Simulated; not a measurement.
**Run report: Mn, single-point calculation**

Mn (Fd-3m, 2 atoms in the cell), computed with DFT, PBEsol, plane waves, PAW, spin-polarised.

Some settings of this run were made unusual or wrong on purpose. Figures and captions count atoms from 1; the log counts them from 0 in places.

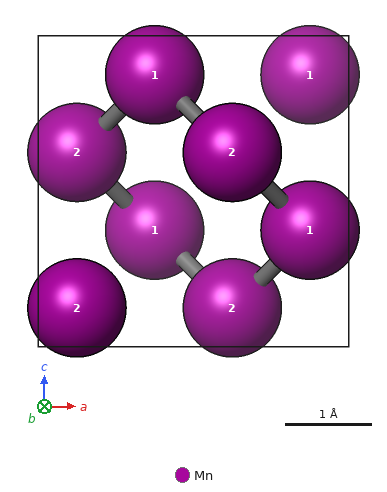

**Figure 1.** The structure (ball-and-stick view of the cell 4 times as large as that of the calculation, set on its symmetry axes, along the b axis; atoms are numbered from 1 in the order of the input). An atom can appear more than once, as a periodic image.

### Input file
```yaml
crystal:
  lattice:
    - [0.0, 1.81314151, 1.81314151]
    - [1.81314151, 0.0, 1.81314151]
    - [1.81314151, 1.81314151, 0.0]
  atoms:
    - { symbol: Mn, position: [-0.125, -0.125, -0.125], spin: 3.0 }
    - { symbol: Mn, position: [0.125, 0.125, 0.125], spin: 3.0 }
magnetization:
  spin_polarized: true
kpoints:
  mp_grid: { grid: [15, 15, 15] }
scf:
  occupations: { method: fermi_dirac, width: 0.08 }
  max_iter: 75
hamiltonian:
  xc: pbesol
  pseudopotentials: { kind: paw }
output:
  forces: true
  stress: true
  eigenvalues: true
  populations: true
```

Launched with:
```bash
dft run input.yaml --threads 1 --pin off --max-ram 3072MiB --backend cpu --events-out ev --progress --plain --runs-dir out
```

### Log
```
Engine: dft, x86_64-unknown-linux-gnu
Pseudopotentials: kind: paw
Pseudopotential: Mn, paw, valence charge 15, recommended cutoff 420 eV (normal), Mn.paw
Functional definition: PBEsol
  exchange = pbesol_x
  correlation = pbesol_c
Crystal: 2 atoms, lattice volume = 11.921 Å³
Basis set: ecut = 420 eV, 259 PW (Γ), exchange–correlation on 36×36×36 points (8 copies of the dense FFT grid, shifted against one another)
Bands: 22, of which v1, the nominal top of the filled ones, is band 15 counted from 1 (14 counted from 0)
Symmetry: 48 space group operations
Space group: Fd-3m (ITA 227), of the structure as read, at distance tolerance 2.3e-5 Å
Magnetic group: BNS 227.128 (UNI 1630), of the structure as read, at distance tolerance 2.3e-5 Å
k-points: 120 of 3375
Non-local potential: Mn, projectors of the file, l = 0: 3, l = 1: 2, l = 2: 3, l = 3: 1
PAW form: soft (Blöchl's): semilocal exchange-correlation on the pseudo side does not see the compensation charge
PAW frozen core: Mn, regenerated for the run's functional, and the local potential with it (the file was generated under x = pbe(κ = 0.804, μ = 0.2195149727645171), c = pbe(β = 0.06672455060314922))
PAW one-centre angular grid: Mn, 590 points (default); XC on 64 Gauss nodes
Initial density: superposition of atomic densities (chi_scale 0.1, normalization cell)
Starting moments: Σ|m| = 6 μB on 2 of 2 sites
Initial wavefunctions: pseudopotential atomic-orbital guess
Functional: x = pbesol(κ = 0.804, μ = 0.12345679012345678), c = pbesol(β = 0.046)
iter 1 solved again at ethr=3.08e-4 eV; its pass at ethr=3.10e-3 eV (dr2=9.25e-2 eV) is discarded
SCF iter   1: F=—  HF=-7650.309596 eV  |F-HF|=—  |Δ(HF+E_count)|=         —  Δρ=3.48e-1 (↑3.48e-1 ↓3.40e-1)  dr2=9.25e-2  dr2_m=1.28e1  M=1.344 μB ∫|m|=1.344 μB  β_m=0.30  ethr=3.08e-4  ⟨swp⟩=1.2  Hψ=32665  notcnv=0
Mixer restart at iter 1: flushing history
preconditioner: auto → none  [metal: Δε(μ)=0.007 eV  Ē_g=11.676 eV  σ=0.080 eV  W_gap=0.02  n_scr=8 (ndim 8)  ℏωp=40.2 eV  f_vac=0.000  D(μ)=2.09/eV (n_scr^D=26)  sad-step TF]
SCF iter   2: F=—  HF=-7673.807076 eV  |F-HF|=—  |Δ(HF+E_count)|=    2.35e1  Δρ=2.90e-1 (↑2.37e-1 ↓2.90e-1)  dr2=3.95e-1  dr2_m=7.50e0  M=1.071 μB ∫|m|=1.071 μB  β_m=0.65  ethr=3.08e-4  ⟨swp⟩=3.7  Hψ=12295  notcnv=0
SCF iter   3: F=—  HF=-7714.590795 eV  |F-HF|=—  |Δ(HF+E_count)|=    4.08e1  Δρ=1.34e-1 (↑1.34e-1 ↓7.16e-2)  dr2=2.97e0  dr2_m=1.63e-1  M=0.130 μB ∫|m|=0.130 μB  β_m=0.54  ethr=3.08e-4  ⟨swp⟩=7.2  Hψ=22045  notcnv=0  defer=11
SCF iter   4: F=—  HF=-7713.406758 eV  |F-HF|=—  |Δ(HF+E_count)|=    1.18e0  Δρ=1.15e-2 (↑1.02e-2 ↓1.15e-2)  dr2=8.60e-3  dr2_m=6.43e-3  M=0.039 μB ∫|m|=0.039 μB  β_m=0.63  ethr=3.08e-4  ⟨swp⟩=4.8  Hψ=15979  notcnv=0  defer=291
SCF iter   5: F=—  HF=-7713.422501 eV  |F-HF|=—  |Δ(HF+E_count)|=   1.57e-2  Δρ=3.50e-3 (↑2.85e-3 ↓3.50e-3)  dr2=1.65e-3  dr2_m=8.97e-5  M=0.007 μB ∫|m|=0.007 μB  β_m=0.71  ethr=2.87e-5  ⟨swp⟩=3.2  Hψ=11701  notcnv=0  defer=293
SCF iter   6: F=—  HF=-7713.447853 eV  |F-HF|=—  |Δ(HF+E_count)|=   2.54e-2  Δρ=2.32e-3 (↑2.32e-3 ↓1.86e-3)  dr2=1.53e-3  dr2_m=2.08e-5  M=0.003 μB ∫|m|=0.003 μB  β_m=0.86  ethr=5.50e-6  ⟨swp⟩=2.0  Hψ=9251  notcnv=0  defer=293
SCF iter   7: F=—  HF=-7713.449600 eV  |F-HF|=—  |Δ(HF+E_count)|=   1.75e-3  Δρ=1.15e-3 (↑1.15e-3 ↓9.35e-4)  dr2=4.01e-4  dr2_m=3.76e-6  M=0.001 μB ∫|m|=0.001 μB  β_m=0.93  ethr=5.11e-6  ⟨swp⟩=1.9  Hψ=6631  notcnv=0  defer=293
SCF iter   8: F=—  HF=-7713.449737 eV  |F-HF|=—  |Δ(HF+E_count)|=   1.36e-4  Δρ=2.20e-4 (↑2.20e-4 ↓1.79e-4)  dr2=1.48e-5  dr2_m=1.46e-7  M=0.000 μB ∫|m|=0.000 μB  β_m=0.96  ethr=1.34e-6  ⟨swp⟩=2.1  Hψ=6704  notcnv=0  defer=293
SCF iter   9: F=—  HF=-7713.449739 eV  |F-HF|=—  |Δ(HF+E_count)|=   2.22e-6  Δρ=1.41e-5 (↑1.18e-5 ↓1.41e-5)  dr2=5.44e-8  dr2_m=1.52e-9  M=0.000 μB ∫|m|=0.000 μB  β_m=0.98  ethr=4.92e-8  ⟨swp⟩=2.6  Hψ=7685  notcnv=0  defer=293
SCF iter  10: F=—  HF=-7713.449739 eV  |F-HF|=—  |Δ(HF+E_count)|=   1.49e-7  Δρ=2.63e-6 (↑2.52e-6 ↓2.63e-6)  dr2=2.17e-9  dr2_m=5.42e-12  M=0.000 μB ∫|m|=0.000 μB  β_m=0.97  ethr=1.81e-10  ⟨swp⟩=3.5  Hψ=10265  notcnv=0  defer=293
SCF iter  11: F=-7713.449739 eV  HF=-7713.449739 eV  |F-HF|=9.09e-13  |Δ(HF+E_count)|=  8.43e-10  Δρ=1.40e-7 (↑1.07e-7 ↓1.40e-7)  dr2=4.73e-12  dr2_m=3.95e-13  M=0.000 μB ∫|m|=0.000 μB  ethr=7.22e-12  ⟨swp⟩=8.8  Hψ=28102  notcnv=0
SCF 1 converged in 11 iterations: F = -7713.449739 eV  dr2 = 4.73e-12
  greatest PAW one-centre occupation: 1.024 electrons in one spin orbital (limit 2), on the Mn atom at site 1 (counted from 0), in its partial waves of l = 1
```

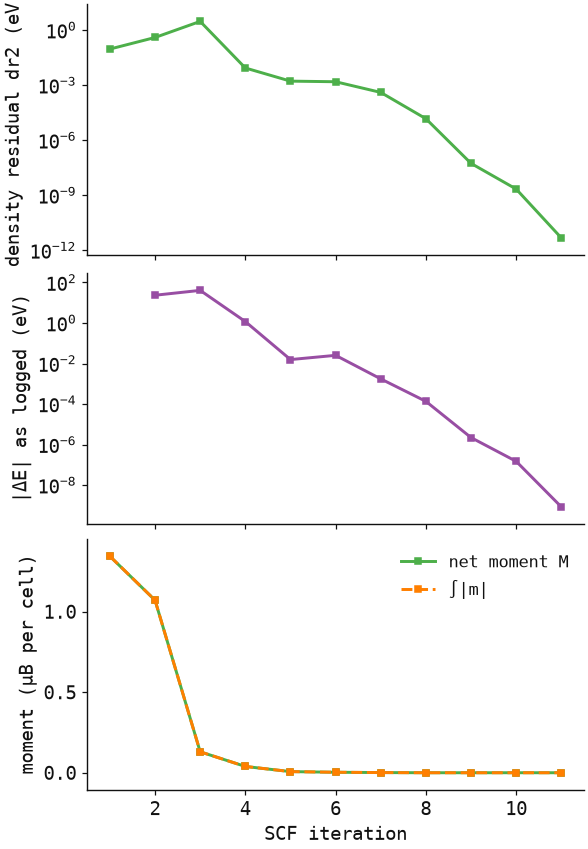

**Figure 2.** Convergence of the self-consistent field: density residual dr2, size of the energy change and magnetic moment against the SCF iteration. The residual falls unevenly and jumps up by a factor of two or more 2 times on the way down. The net moment goes from 1.3 to 0.0 μB per cell, and ∫|m| falls to zero.

```
WARN: the starting moments were not kept: the SCF closed with an absolute magnetisation of 4.8e-7 μB, where they sum to 6 μB in size (2 sites). That is at most 0.1 of that sum. Measured as dr2_m measures the in/out step, that magnetisation stands 9.1e-14 eV from none, at or under the dr2_threshold of 1.0e-7 eV: it is no larger than a step whose dr2_m would equal this threshold. The system may hold no moment; this SCF shows only that its start led to no more than that. To try another start: raise the starting moments (crystal.atoms[].spin, magnetization.per_species, magnetization.initial_magnetization, or on a non-collinear deck that types none of these the spinor_matrix: blocks that start its atoms; where the total moment is fixed, keep their sum and leave initial_magnetization as it is; typed ones take the place of any that the run laid by itself, positive ones on a crystal's lanthanoids without a Hubbard term where scf.initial_density.shell_occupations: [] is typed) or, if the notice of its spin-set hold's release reads "site moments contracting" or "site moments show no strong build", lengthen the hold (scf.mixing.spin_hold: { on: { confirm: 4 } }). Each may lead to a state that holds a moment. A second SCF, from the converged charge density, with the starting moments and any scf.initial_density.shell_occupations laid on it anew, would have followed, and was not run: the deck does not ask for one (magnetization.retry_lost_moments is false, the default). To let it run, set magnetization.retry_lost_moments: true and run the deck again, where that key's refused combinations let it; where memory then withholds it, that run's warning says so.
SCF converged after 11 iterations
Magnetization: 0.0000 μB (15.0000 up, 15.0000 down)
Absolute magnetization: 0.0000 μB (∫|ρ↑−ρ↓|, with the PAW one-centre terms)
Spin contamination: 0.0000 ħ² per cell (⟨S²⟩ above its minimum at these occupations)
Per-site moments (μB) at R_I (Å): [(1.304559623782882e-7, 0.6477184759303816), (1.3045596243596268e-7, 0.6477184759303816)]
Free energy (F): -7713.449739 eV
Harris-Foulkes:  -7713.449739 eV  (|F-HF|=9.09e-13)
Internal energy: -7713.419542 eV  (E = F + TS)
E sigma→0 (E₀):  -7713.434640 eV
Entropy (-TS):   -0.030197 eV (-15.098 meV/atom)
Fermi energy:    39.714346 eV
--- Per-component energies (eV) ---
  E_band       = 179.935527
  E_kinetic    = 685.238682
  E_local      = -2549.458548  (includes V_loc(G=0)·N_el)
  E_nonlocal   = 557.075493
  E_hartree    = 1229.921907
  E_xc         = -242.919595
  E_vxc        = -313.211128  (∫ρ·V_xc dr)
  E_paw        = -2580.755801  (= ΣΔE_a)
  E_vpaw       = -659.552617  (= ΣTr[D̂ρ^β])
  E_aug_tail   = -0.000022  (compensation charges beyond the density's cutoff)
  E_ewald      = -4812.860959
  E_core_change = 0.339301  (= ΣΔE_core)
  E_smearing   = -0.030197  (= −TS)
  E_closure    = 0.000000  (closes the sum)
  Σ components = -7713.449739   (vs F -7713.449739, Δ=0.00e0)
--- Forces (eV/Å), atoms counted from 1 ---
  atom   1  Mn     0.00000000     0.00000000     0.00000000
  atom   2  Mn    -0.00000000     0.00000000     0.00000000
  max |Σ_I F_I| component: 4.44e-16 eV/Å
--- Stress (GPa, compression-positive) ---
      823.899579       0.000000       0.000000
        0.000000     823.899579       0.000000
        0.000000       0.000000     823.899579
  P = ⅓ Tr σ = 823.8996 GPa (8238.996 kbar)
--- Band table (eV; the first three rows and the last of 240) ---
  k-point 0 ↑: bands = ["-44.9890", "-36.9766", "-13.3253", "-13.3253", "-13.3253", "-8.2217", "-8.2217", "-8.2217", "28.2017", "30.4249", "30.4249", "34.4653", "34.4653", "34.4653", "39.9561", "39.9561", "39.9561", "45.1868", "45.1868", "58.7694", "60.2307", "60.2307"]
  k-point 1 ↑: bands = ["-44.9409", "-37.0762", "-13.3691", "-13.3691", "-13.3195", "-8.1753", "-8.1654", "-8.1654", "28.3870", "30.3319", "30.3319", "34.4414", "34.6452", "34.6452", "39.7775", "39.8855", "39.8855", "45.1782", "45.1782", "57.4056", "60.2994", "60.2994"]
  k-point 2 ↑: bands = ["-44.8003", "-37.3617", "-13.4880", "-13.4880", "-13.3103", "-8.0365", "-8.0118", "-8.0118", "28.8794", "30.1424", "30.1424", "34.4540", "35.0334", "35.0334", "39.2412", "39.7418", "39.7418", "45.1448", "45.1448", "55.9519", "60.5126", "60.5126"]
  k-point 119 ↓: bands = ["-41.9734", "-41.4501", "-15.2631", "-15.0725", "-10.2558", "-9.6126", "-6.0994", "-5.9697", "27.4224", "27.7519", "33.4976", "34.7661", "37.0008", "37.5409", "39.4744", "40.1299", "44.5904", "45.0790", "46.9787", "48.7063", "49.8800", "51.4038"]
--- Löwdin populations: 2 sites ---
  site symbol       q [e]    m [muB]
     0     Mn     14.9238     0.0000
     1     Mn     14.9238     0.0000
  spilling = 0.005082 (of n_electrons = 30.000000)
```

### File populations.tsv
```
# site	symbol	l	j	q_up	q_dn
# orbitals = lowdin
# n_electrons = 30.000000
# spilling = 0.005082
0	Mn	0_3S	-	0.980455	0.980455
0	Mn	0_4S	-	0.282419	0.282419
0	Mn	1_3P	-	2.955696	2.955696
0	Mn	2_3D	-	3.243314	3.243314
1	Mn	0_3S	-	0.980455	0.980455
1	Mn	0_4S	-	0.282419	0.282419
1	Mn	1_3P	-	2.955696	2.955696
1	Mn	2_3D	-	3.243314	3.243314
```

### Outcome

- outcome: converged
- space group (tolerance 0.01 Å): Fd-3m (227)
- electrons treated: 30
- free energy: −7713.4497 eV
- Fermi energy: 39.714 eV
- net moment of the cell: 0.00 μB
- integrated absolute moment: 0.00 μB
- pressure: 823.90 GPa
- largest force (length of the vector): under 0.001 eV/Å
- hardware: 1 thread of Intel Xeon (Granite Rapids), 32 GiB of memory available, shared host
- wall time: 5.7 s
- peak memory: 0.39 GiB

### What went wrong

The input was spoiled on purpose: a lattice far too small (`crystal.lattice`). The atoms are squeezed together and the pressure is enormous. The program still converged, but the numbers can't be taken as results for the intended system. The program warns: some starting moments were not kept.
